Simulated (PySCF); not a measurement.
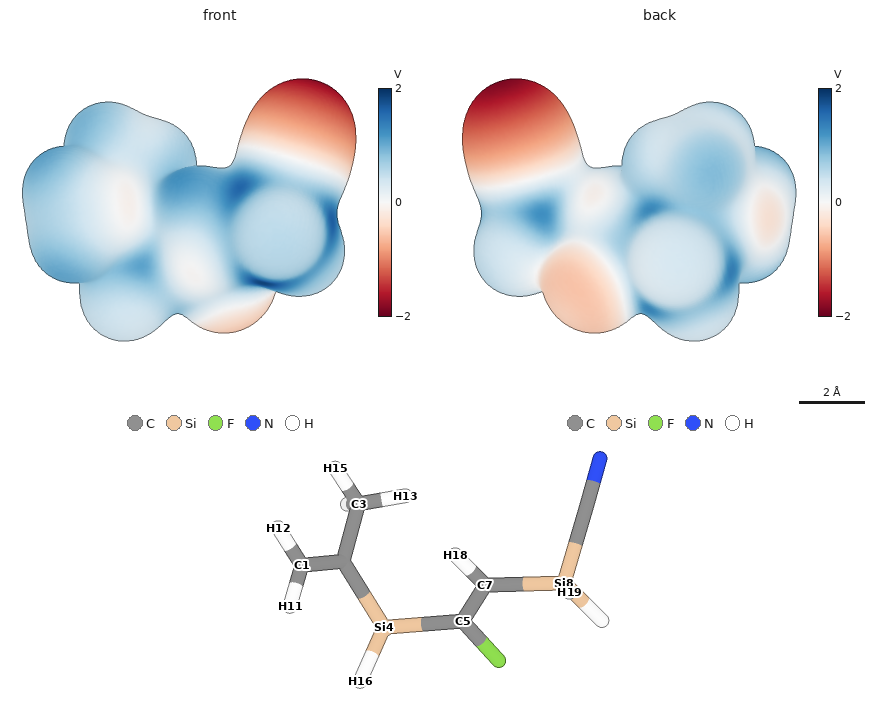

*C$_{6}$H$_{10}$FNSi$_{2}$ (SMILES C=C(C)[SiH2]/C(F)=C/[SiH2]C#N). The molecular electrostatic potential painted on the density surface at 0.002 e/bohr³, seen from the front and from behind; red is negative and blue positive. The bare structure is drawn below in the same view.*

Geometry: GFN2-xTB.

Method: PySCF, PBE0/pcSseg-1, SCF density, gas phase, non-relativistic.

```yaml
atoms:
  - { symbol: C, position_ang: [-2.8188, -0.6156, 0.8499] }
  - { symbol: C, position_ang: [-2.0375, -0.0578, -0.0658] }
  - { symbol: C, position_ang: [-1.9165, 1.4330, -0.1796] }
  - { symbol: Si, position_ang: [-1.0521, -1.0883, -1.3034] }
  - { symbol: C, position_ang: [0.7956, -0.9010, -0.8793] }
  - { symbol: F, position_ang: [1.6129, -1.3968, -1.8519] }
  - { symbol: C, position_ang: [1.3587, -0.3865, 0.2088] }
  - { symbol: Si, position_ang: [3.2101, -0.2568, 0.5291] }
  - { symbol: C, position_ang: [3.4907, 1.5683, 0.8368] }
  - { symbol: N, position_ang: [3.6484, 2.6874, 1.0239] }
  - { symbol: H, position_ang: [-2.9265, -1.6840, 0.9328] }
  - { symbol: H, position_ang: [-3.3891, -0.0291, 1.5552] }
  - { symbol: H, position_ang: [-0.8712, 1.7378, -0.1489] }
  - { symbol: H, position_ang: [-2.3248, 1.7650, -1.1335] }
  - { symbol: H, position_ang: [-2.4545, 1.9362, 0.6215] }
  - { symbol: H, position_ang: [-1.3838, -2.5122, -1.2013] }
  - { symbol: H, position_ang: [-1.2278, -0.5932, -2.6724] }
  - { symbol: H, position_ang: [0.6794, -0.0109, 0.9614] }
  - { symbol: H, position_ang: [3.5689, -0.9506, 1.7700] }
  - { symbol: H, position_ang: [4.0326, -0.6339, -0.6156] }
```

Which sites attract a positive test charge, and which a negative one?

Answer. A positive charge is drawn to the negative regions and a negative charge to the positive ones. The most negative region (about −1.8 V) lies over N10, the most positive (about +1.6 V) over Si8. N10 is a likely acceptor of a hydrogen bond.

What dipole moment does the calculation give?

Answer. Its dipole moment is 3.93 D.

Time and hardware: the PBE0/pcSseg-1 NMR shielding run behind this (20 atoms in its input) took 2 min (wall time) on one thread of Arm Neoverse N1, with a peak memory of 1.1 GiB. The host was shared, so the time is rough.
